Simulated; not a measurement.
# Cr chain started as a strip of triangles: one chain at several levels of theory, part 2 of 4

Aim: how far do the period, the moment and the conductance of the Cr chain started as a strip of triangles depend on the functional, the datasets and spin-orbit coupling, and at what cost?

DFT PBE, plane waves, PAW; relaxation of a chain's period (the session's first sound run).

So far: The structure; The relaxed wire, level PBE, cutoff 420 eV.

In doubt: warnings of the run leave room for a lower electronic state, so energies may not be the lowest and differences between runs may mislead.

### Step 2. The relaxed wire, level PBE, cutoff 420 eV (continued)

Site moment by atom:

```tsv
atom	site moment (μB)
Cr1	4.09
Cr2	4.09
```

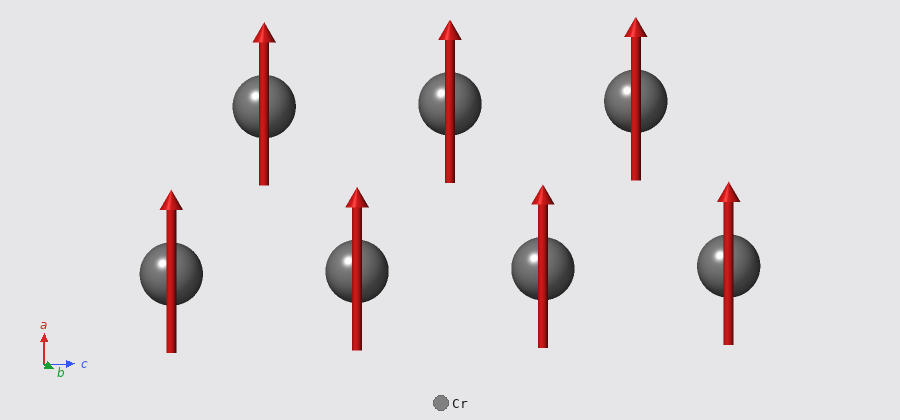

Site moment as arrows, the longest 4.09 μB. Up and down stand for the sign. Arrows give size and sign along the axis of quantisation, drawn up and down the page. 1×1×3 cells are drawn. Some periodic images of atoms are drawn too.

The cell's length comes to 2.835 Å with an absolute moment of 9.79 μB a cell.

### Step 3. The wire at its relaxed period, level PBE, cutoff 420 eV

This step: DFT PBE, plane waves, PAW; channels and complex bands of a perfect chain.

At the relaxed period the Bloch states of the perfect chain are found at each energy: those that move forward count the open channels, and those that decay describe how a disturbance dies away inside the wire itself. An energy step of 0.035 eV is under the 0.039 eV that the program asks for its thermal average at 300 K.

input.yaml reads:

```yaml
crystal:
  lattice:
    - [9.0, 0.0, 0.0]
    - [0.0, 7.5, 0.0]
    - [0.0, 0.0, 2.8351065377]
  atoms:
    - { symbol: Cr, position: [0.360840543, 0.5, 0.0], spin: 4.09 }
    - { symbol: Cr, position: [0.639159457, 0.5, 0.5], spin: 4.09 }
magnetization:
  spin_polarized: true
kpoints:
  mp_grid: { grid: [1, 1, 29] }
  band_path: { path: ["Γ", Z], npoints: 60 }
scf:
  occupations: { method: fermi_dirac, width: 0.05 }
hamiltonian:
  xc: pbe
output:
  transmission:
    e_range: [-2, 2]
    de: 0.035
    kmesh: [1, 1]
    reduced_basis: true
    leads: [[0, 0]]
  dos: { projected: true, e_range: [-6, 4] }
  write_potential: true
  write_density: true
  volumetric_format: npy
  elf: true
```

Command:

```sh
> dft run input.yaml --threads 4 --pin off --max-ram 8192MiB --backend cpu --events-out ev --progress --plain --runs-dir out
```

Numbers of over 12 decimals in the logs are rounded to 6 here.

Output:

```text
[...]
Crystal: 2 atoms, lattice volume = 191.370 Å³
Basis set: ecut = 420 eV, 3755 PW (Γ)
Bands: 23, of which v1, the nominal top of the filled ones, is band 14 counted from 1 (13 counted from 0)
Symmetry: 8 space group operations
[...]
k-points: 15 of 29
[...]
Starting moments: Σ|m| = 8.18 μB on 2 of 2 sites
[...]
SCF iter   1: F=—  HF=-6749.497488 eV  |F-HF|=—  |Δ(HF+E_count)|=         —  Δρ=2.08e-2 (↑1.29e-2 ↓2.08e-2)  dr2=1.54e0  dr2_m=3.66e-1  M=9.342 μB ∫|m|=9.342 μB  β_m=0.30  ethr=3.10e-3  ⟨swp⟩=5.6  Hψ=3019  notcnv=0
[...]
SCF iter  10: F=-6749.403679 eV  HF=-6749.403679 eV  |F-HF|=1.01e-9  |Δ(HF+E_count)|=   1.83e-8  Δρ=7.23e-7 (↑7.23e-7 ↓3.87e-7)  dr2=1.65e-9  dr2_m=1.73e-10  M=9.786 μB ∫|m|=9.786 μB  ethr=4.96e-11  ⟨swp⟩=3.6  Hψ=2272  notcnv=0
SCF 1 converged in 10 iterations: F = -6749.403679 eV  dr2 = 1.65e-9
[...]
transmission: 8 of 48 steps passed
transmission: 12 of 48 steps passed
[...]
transmission: 48 of 48 steps passed
WARN: The output density's exchange-correlation potential varies sharply where the density is thin. Do not read a vacuum level from v_tot or v_xc, or from such a field of the output density. On a cell that repeats whose density bears no net charge and no dipole along the vacuum's axis use v_es (v_loc + v_h of the components); under efield.dipole_correction with no amplitude use v_es + v_field, which holds any externa [...]
NSCF: frozen V_eff on 61 k-points
SCF converged after 10 iterations
Magnetization: 9.7861 μB (18.8931 up, 9.1069 down)
Absolute magnetization: 9.7862 μB (∫|ρ↑−ρ↓|, with the PAW one-centre terms)
[...]
Per-site moments (μB) at R_I (Å): [(4.089401, 1.169481), (4.089401, 1.169481)]
Free energy (F): -6749.403679 eV
[...]
Internal energy: -6749.387773 eV  (E = F + TS)
E sigma→0 (E₀):  -6749.395726 eV
Entropy (-TS):   -0.015906 eV (-7.953 meV/atom)
Fermi energy:    -0.666251 eV
[...]
--- Band table (eV; the first three rows and the last of 30) ---
  k-point 0 ↑: bands = [... 10 lower, -2.2946, -2.1246, -1.9577, -1.5456, -1.3486, -1.3062, -1.2110, -0.8781, ... 5 higher]
  k-point 1 ↑: bands = [... 10 lower, -2.2901, -2.1141, -1.9537, -1.5480, -1.3966, -1.3543, -1.1136, -0.8912, ... 5 higher]
  k-point 2 ↑: bands = [... 10 lower, -2.2772, -2.0836, -1.9420, -1.5930, -1.4727, -1.3735, -0.9786, -0.9265, ... 5 higher]
  k-point 14 ↓: bands = [... 10 lower, 0.8528, 0.8961, 1.6351, 1.7669, 2.4106, 2.4455, 2.4711, 2.5401, ... 5 higher]
--- Transmission ---
  basis      : 595 plane waves across, 4 finite elements along
  points     : 1, standing for a mesh of 1 x 1
  filling    : by the input's occupations and mesh, since the crystals that have channels conduct as metals do. If one of these is a semiconductor, that mesh has misplaced its level
  energies   : 115 from -2.000000 to 1.990000 eV about the Fermi level, 0.035000 eV apart; the leads are filled to 0.000000 eV, and channels, transmission and decay are at -0.005000 eV
  crystal 0  : Cr2, at the sites [0, 0], period 2.8351 Å: whole cells are its period
    offset         : up to 0.0000 Å between an atom of the period and one for which it stands
    filled         : 8.9 meV over the level at which it is neutral
    channels       : 3.000000e0 up, 2.000000e0 down
    conductance    : 2.9107e14 S/m² at 300 K; may be off by some 0.0 % by where its bands' edges are placed, 0.5 % from the distance to neutral
```

The job ended after 57 s (4 threads of Arm Neoverse V1, shared host; peak memory 0.73 GiB).

Reading the cycles: dr2 is the Hartree energy of the density residual (eV), the measure of convergence; HF is the Harris–Foulkes estimate of the energy, which meets the free energy F at convergence.

This step gave:

* energy at zero smearing: -6749.3957 eV
* total moment: 9.786 μB
* absolute moment: 9.786 μB
* channels at the energy nearest the Fermi level, spin up: 3
* channels at the energy nearest the Fermi level, spin down: 2
* conductance of the lead as this run defines it: 2.536 G₀
* band gap: 0 eV

The open channels of the lead by energy, zero at the Fermi level:

```tsv
energy (eV)	spin up	spin down
-2.000	2	1
-1.510	3	1
-0.985	5	1
-0.495	7	2
-0.005	3	2
0.485	2	2
1.010	4	2
1.500	4	3
```

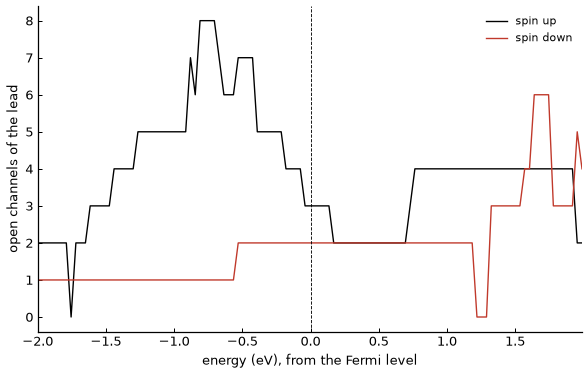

Open channels of the lead, plotted against energy.

Spin up; the slowest values at each energy, most degenerate partners merged, listed up to 1.5 1/Å. Table of Im kz of the slowest decaying states by energy, zero at the Fermi level:

```tsv
energy (eV)	decay 1 (Å⁻¹)	decay 2 (Å⁻¹)	decay 3 (Å⁻¹)	decay 4 (Å⁻¹)
-2.000	0.277	0.377	0.501	0.586
-1.510	0.0971	0.166	0.210	0.488
-0.985	0.173	0.244	0.342	0.854
-0.495	0.210	0.369	0.973	0.979
-0.005	0.0759	0.260	0.301	0.659
0.485	0.0828	0.127	0.394	0.460
1.010	0.441	0.583	0.792	0.896
1.500	0.439	0.669	0.725	0.855
```

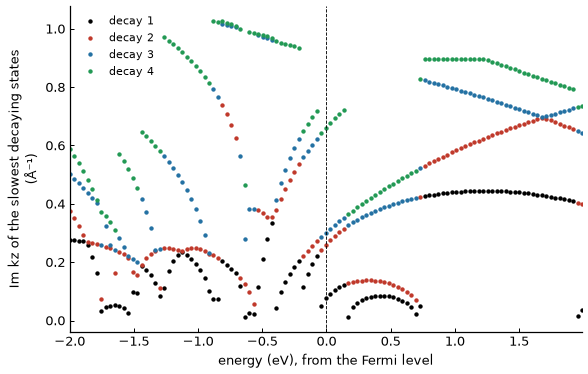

Im kz of the slowest decaying states against energy.

Spin down; the slowest values at each energy, most degenerate partners merged, listed up to 1.5 1/Å. The Im kz of the slowest decaying states by energy, zero at the Fermi level:

```tsv
energy (eV)	decay 1 (Å⁻¹)	decay 2 (Å⁻¹)	decay 3 (Å⁻¹)	decay 4 (Å⁻¹)
-2.000	0.529	0.979	1.08	1.14
-1.510	0.434	0.913	1.01	1.08
-0.985	0.295	0.837	0.915	1.01
-0.495	0.757	0.813	0.930	0.936
-0.005	0.667	0.687	0.828	0.854
0.485	0.531	0.558	0.697	0.735
1.010	0.384	0.403	0.470	0.554
1.500	0.110	0.177	0.200	0.451
```

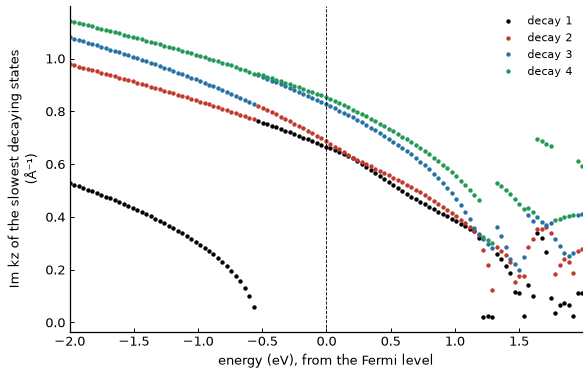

Im kz of the slowest decaying states against energy.

Electronic bands along the path, in eV, zero at the Fermi level:

```tsv
point	up 17	up 18	up 19	up 20	down 9	down 10	down 11	down 12
Γ	-0.54	-0.21	-0.07	0.17	-2.58	-0.55	1.31	1.54
Z	-0.40	-0.40	1.59	1.59	0.51	0.51	1.54	1.54
```

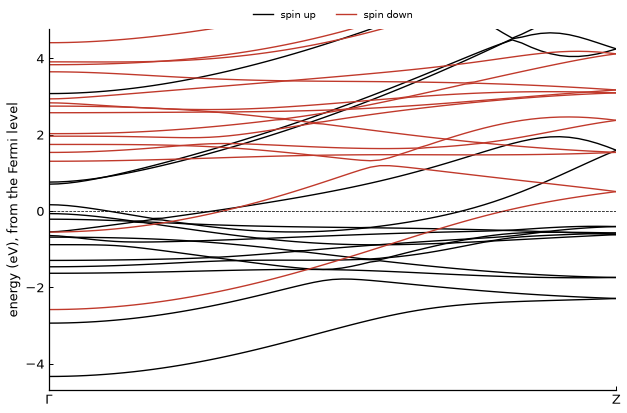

Electronic bands along the path; the two colours are the two spins.

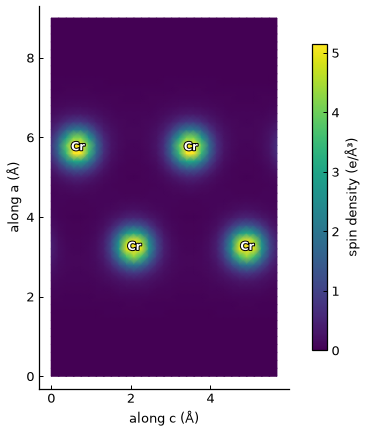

Spin density in the ca plane at fractional y = 0.500, with atoms of Cr within 0.2 Å of it. The map starts off the cell's origin, so that atoms lie inside it.

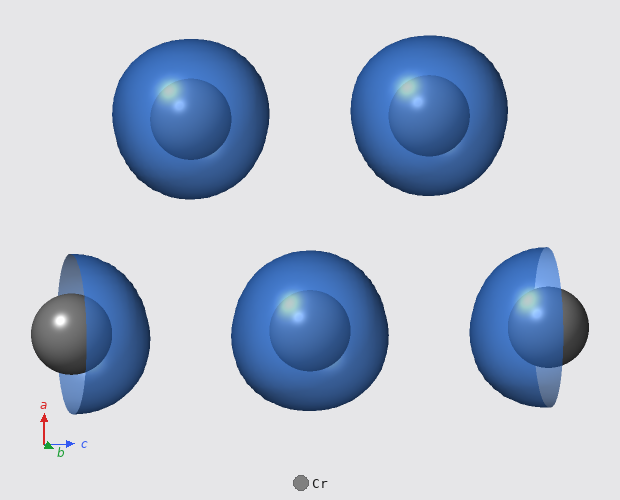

Surface of spin density = 0.22 e/Å³, which holds about 70 % of the integral of its size. 1×1×2 cells are drawn.

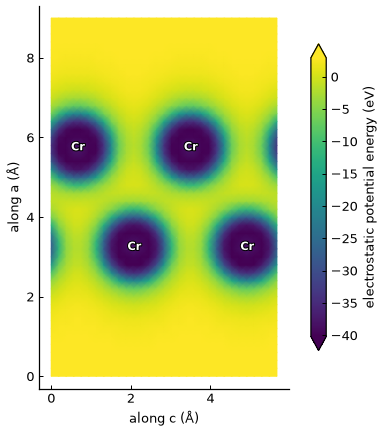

Electrostatic potential energy in the ca plane at fractional y = 0.500, with atoms of Cr within 0.2 Å of it. With pseudopotentials it is smooth inside the atoms' cores, unlike the true potential. The map starts off the cell's origin, so that atoms lie inside it.

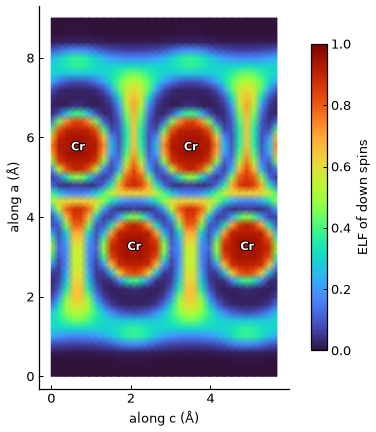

ELF of down spins in the ca plane at fractional y = 0.500, with atoms of Cr within 0.2 Å of it. It is the smooth field of the valence electrons, not physical close to the nuclei. The map starts off the cell's origin, so that atoms lie inside it.

By hand: the program gives 2.9107 × 10^14 S/m² over the cell's cross-section of 67.50 Å² = 6.750 × 10^-19 m², so one cell conducts 1.965 × 10^-4 S. Divided by G0 = 2e²/h = 7.748 × 10^-5 S this is 2.54 G0, a resistance of 5.09 kΩ.

At the computed energy nearest the Fermi level there are 3 spin-up and 2 spin-down channels, and the thermal average gives 2.54 G₀.

### Step 4. Relaxing the period

This step: DFT RPBE, plane waves, PAW; relaxation of a chain's period.

The relaxation is repeated under another functional. RPBE strengthens the exchange enhancement and tends to longer, weaker bonds than PBE.

input.yaml, the sections that differ from step 3:

```yaml
crystal:
  lattice:
    - [9.0, 0.0, 0.0]
    - [0.0, 7.5, 0.0]
    - [0.0, 0.0, 2.72023]
  atoms:
    - { symbol: Cr, position: [0.370884444, 0.5, 0.0], spin: 5.0 }
    - { symbol: Cr, position: [0.629115556, 0.5, 0.5], spin: 5.0 }
kpoints:
  mp_grid: { grid: [1, 1, 30] }
hamiltonian:
  xc: rpbe
relax:
  cell: { fix: [a, b, alpha, beta, gamma] }
  max_steps: 60
# magnetization, scf: as in step 3
# output: removed
```

Output:

```text
[...]
Crystal: 2 atoms, lattice volume = 183.616 Å³
Basis set: ecut = 420 eV, 3635 PW (Γ), exchange–correlation on 128×108×40 points (8 copies of the dense FFT grid, shifted against one another)
Bands: 23, of which v1, the nominal top of the filled ones, is band 14 counted from 1 (13 counted from 0)
Symmetry: 8 space group operations
[...]
-0.000000       0.000000       0.008859
  P = ⅓ Tr σ = -0.0221 GPa (-0.221 kbar)
--- Relaxed structure (5 steps of the walk, 5 accepted, 2 SCFs on fresh bases) ---
[...]
cell:  # Å, volume = 195.5128 Å³
    - [9.0, 0.0, 0.0]
    - [0.0, 7.5, 0.0]
    - [0.0, 0.0, 2.896485]
  atoms:
    - { symbol: Cr, position: [0.358075, 0.500000, 0.0] }
    - { symbol: Cr, position: [0.641925, 0.500000, 0.5] }
[key lines of the parts left out:]
SCF converged after 14 iterations
Magnetization: 9.9495 μB (18.9747 up, 9.0253 down)
Free energy (F): -6759.289709 eV
Fermi energy:    -0.605405 eV
```

It took 20 s on 4 threads; peak memory 0.53 GiB.

Relaxation path:

```tsv
step	energy less that of the first step (eV)	largest force component (eV/Å)	pressure (GPa)	volume (Å³)
1	0.0000	0.9246	1.43	183.62
2	-0.1679	0.0179	0.26	190.23
3	-0.1783	0.0155	0.06	193.34
4	-0.1800	0.0017	-0.03	195.15
5*	-0.1816	0.0019	-0.01	195.15
6	-0.1817	0.0003	-0.02	195.51
7*	-0.1817	0.0003	-0.02	195.51
```

Relaxation steps marked * repeat the geometry before them on a plane-wave basis chosen anew for their cell, so energy and pressure can jump there.

Forces are held to the 8 operations that the run works with; a distortion that breaks them can't arise in this run.

```tsv
cell as run	before	after	change
c (Å)	2.720	2.896	+6.5 %
```

The atoms that moved most (Å, along periodic axes as changes of fractional coordinates times the final cell, across vacuum about the mean position):

```tsv
atom	dx	dy	dz	length
Cr1	-0.115	0.000	0.000	0.115
Cr2	0.115	0.000	0.000	0.115
```

The relaxed structure:

```xyz
2
Lattice="9.0000 0.0000 0.0000 0.0000 7.5000 0.0000 0.0000 0.0000 2.8965" Properties=species:S:1:pos:R:3
Cr    3.2227    3.7500    0.0000
Cr    5.7773    3.7500    1.4482
```

The cell's length comes to 2.896 Å, +2.2 % against the first run, with an absolute moment of 9.95 μB a cell.

### Step 5. The perfect wire, level RPBE, cutoff 420 eV

This step: DFT RPBE, plane waves, PAW; channels and complex bands of a perfect chain.

The channels are counted again under RPBE, at the period that it gave.

input.yaml reads:

```yaml
crystal:
  lattice:
    - [9.0, 0.0, 0.0]
    - [0.0, 7.5, 0.0]
    - [0.0, 0.0, 2.8964852478]
  atoms:
    - { symbol: Cr, position: [0.35807545, 0.5, 0.0], spin: 4.19 }
    - { symbol: Cr, position: [0.64192455, 0.5, 0.5], spin: 4.19 }
magnetization:
  spin_polarized: true
kpoints:
  mp_grid: { grid: [1, 1, 28] }
  band_path: { path: ["Γ", Z], npoints: 60 }
scf:
  occupations: { method: fermi_dirac, width: 0.05 }
hamiltonian:
  xc: rpbe
output:
  transmission:
    e_range: [-2, 2]
    de: 0.035
    kmesh: [1, 1]
    reduced_basis: true
    leads: [[0, 0]]
  dos: { projected: true, e_range: [-6, 4] }
```

Output:

```text
[...]
Crystal: 2 atoms, lattice volume = 195.513 Å³
Basis set: ecut = 420 eV, 3807 PW (Γ)
Bands: 23, of which v1, the nominal top of the filled ones, is band 14 counted from 1 (13 counted from 0)
Symmetry: 8 space group operations
[...]
k-points: 15 of 28
[...]
Starting moments: Σ|m| = 8.38 μB on 2 of 2 sites
[...]
--- Transmission ---
  basis      : 595 plane waves across, 4 finite elements along
  points     : 1, standing for a mesh of 1 x 1
[...]
crystal 0  : Cr2, at the sites [0, 0], period 2.8965 Å: whole cells are its period
[...]
filled         : 6.6 meV over the level at which it is neutral
    channels       : 3.000000e0 up, 2.000000e0 down
[...]
[key lines of the parts left out:]
SCF converged after 10 iterations
Magnetization: 9.9510 μB (18.9755 up, 9.0245 down)
Free energy (F): -6759.289728 eV
Fermi energy:    -0.602998 eV
```

Run time: 58 s. Hardware: 4 threads; peak memory 0.74 GiB; 3.5 min of CPU time.

At the computed energy nearest the Fermi level there are 3 spin-up and 2 spin-down channels, and the thermal average gives 2.48 G₀.

### Step 6. Relaxation of atoms and period, cutoff 500 eV

This step: DFT r2SCAN, plane waves, PAW; relaxation of a chain's period.

The relaxation is repeated under another functional. r2SCAN also reads the kinetic-energy density; it often gives larger moments and wider gaps than PBE, at a higher cost. Against the first PBE run of this kind, the cutoff is 500 eV against 420.

input.yaml, the sections that differ from step 5:

```yaml
crystal:
  lattice:
    - [9.0, 0.0, 0.0]
    - [0.0, 7.5, 0.0]
    - [0.0, 0.0, 2.72023]
  atoms:
    - { symbol: Cr, position: [0.370884444, 0.5, 0.0], spin: 5.0 }
    - { symbol: Cr, position: [0.629115556, 0.5, 0.5], spin: 5.0 }
kpoints:
  mp_grid: { grid: [1, 1, 30] }
hamiltonian:
  xc: r2scan
relax:
  cell: { fix: [a, b, alpha, beta, gamma] }
  max_steps: 60
# magnetization, scf: as in step 5
# output: removed
```

Output:

```text
[...]
Crystal: 2 atoms, lattice volume = 183.616 Å³
Basis set: ecut = 500 eV, 4639 PW (Γ), exchange–correlation on 288×240×80 points (64 copies of the dense FFT grid, shifted against one another)
Bands: 23, of which v1, the nominal top of the filled ones, is band 14 counted from 1 (13 counted from 0)
Symmetry: 8 space group operations
[...]
0.000000      -0.253306       0.000000
        0.000000       0.000000       0.048845
  P = ⅓ Tr σ = -0.0314 GPa (-0.314 kbar)
--- Relaxed structure (4 steps of the walk, 4 accepted, 1 SCFs on fresh bases) ---
[...]
cell:  # Å, volume = 195.8223 Å³
    - [9.0, 0.0, 0.0]
    - [0.0, 7.5, 0.0]
    - [0.0, 0.0, 2.901071]
  atoms:
    - { symbol: Cr, position: [0.357068, 0.5, 0.0] }
    - { symbol: Cr, position: [0.642932, 0.5, 0.5] }
[key lines of the parts left out:]
SCF converged after 14 iterations
Magnetization: 10.4999 μB (19.2499 up, 8.7501 down)
Free energy (F): -6760.323974 eV
Fermi energy:    -0.592592 eV
```

Run time: 45 s. Hardware: 4 threads; peak memory 1 GiB; 2.9 min of CPU time.

Relaxation path:

```tsv
step	energy less that of the first step (eV)	largest force component (eV/Å)	pressure (GPa)	volume (Å³)
1	0.0000	1.3137	1.90	183.62
2	-0.2338	0.1934	0.03	191.68
3	-0.2457	0.1146	-0.01	193.48
4	-0.2514	0.0049	-0.03	195.82
5*	-0.2527	0.0047	-0.03	195.82
```

Relaxation steps marked * repeat the geometry before them on a plane-wave basis chosen anew for their cell, so energy and pressure can jump there.

The run keeps the 8 symmetry operations that it works with, so distortions that break them were not tested.

```tsv
cell as run	before	after	change
c (Å)	2.720	2.901	+6.6 %
```

The atoms that moved most (Å, along periodic axes as changes of fractional coordinates times the final cell, across vacuum about the mean position):

```tsv
atom	dx	dy	dz	length
Cr1	-0.124	0.000	0.000	0.124
Cr2	0.124	0.000	0.000	0.124
```

Final coordinates:

```cif
data_structure
_symmetry_space_group_name_H-M 'P 1'
_symmetry_Int_Tables_number 1
_cell_length_a 9.0000
_cell_length_b 7.5000
_cell_length_c 2.9011
_cell_angle_alpha 90.000
_cell_angle_beta 90.000
_cell_angle_gamma 90.000
_cell_volume 195.82
loop_
_atom_site_label
_atom_site_type_symbol
_atom_site_fract_x
_atom_site_fract_y
_atom_site_fract_z
_atom_site_occupancy
Cr1 Cr 0.35707 0.50000 0.00000 1
Cr2 Cr 0.64293 0.50000 0.50000 1
```

The cell's length comes to 2.901 Å, +2.3 % against the first run, with an absolute moment of 10.50 μB a cell.

### Step 7. The perfect wire, level r2SCAN, cutoff 500 eV

This step: DFT r2SCAN, plane waves, PAW; channels and complex bands of a perfect chain.

The channels are counted again under r2SCAN, at the period that it gave. Its window is narrower, to save time.

input.yaml reads:

```yaml
crystal:
  lattice:
    - [9.0, 0.0, 0.0]
    - [0.0, 7.5, 0.0]
    - [0.0, 0.0, 2.9010710678]
  atoms:
    - { symbol: Cr, position: [0.357068239, 0.5, 0.0], spin: 4.37 }
    - { symbol: Cr, position: [0.642931761, 0.5, 0.5], spin: 4.37 }
magnetization:
  spin_polarized: true
kpoints:
  mp_grid: { grid: [1, 1, 28] }
  band_path: { path: ["Γ", Z], npoints: 60 }
scf:
  occupations: { method: fermi_dirac, width: 0.05 }
hamiltonian:
  xc: r2scan
output:
  transmission:
    e_range: [-0.7, 0.7]
    de: 0.035
    kmesh: [1, 1]
    reduced_basis: true
    leads: [[0, 0]]
  dos: { projected: true, e_range: [-6, 4] }
```

Output:

```text
[...]
Crystal: 2 atoms, lattice volume = 195.822 Å³
Basis set: ecut = 500 eV, 4981 PW (Γ), exchange–correlation on 288×240×96 points (64 copies of the dense FFT grid, shifted against one another)
Bands: 23, of which v1, the nominal top of the filled ones, is band 14 counted from 1 (13 counted from 0)
Symmetry: 8 space group operations
[...]
k-points: 15 of 28
[...]
--- Transmission ---
  basis      : 711 plane waves across, 4 finite elements along
  points     : 1, standing for a mesh of 1 x 1
[...]
crystal 0  : Cr2, at the sites [0, 0], period 2.9011 Å: whole cells are its period
[...]
filled         : 1.8 meV under the level at which it is neutral
    channels       : 2.000000e0 up, 1.000000e0 down
[...]
[key lines of the parts left out:]
SCF converged after 12 iterations
Magnetization: 10.5030 μB (19.2515 up, 8.7485 down)
Free energy (F): -6760.324851 eV
Fermi energy:    -0.584180 eV
```

Run time: 50 s. Hardware: 4 threads; peak memory 1.1 GiB.

At the computed energy nearest the Fermi level there are 2 spin-up and 1 spin-down channels, and the thermal average gives 1.50 G₀.

[end of part 2 of 4]

[Logs are printed without paths, hosts, clocks, repeated set-up lines and the standing remarks that a program may print on its own settings, such as how far it seeks lower states.]

[Hosts, paths, dates, database ids (printed as entryN), source tags and the programs' standing remarks are cut or masked in the printed files.]
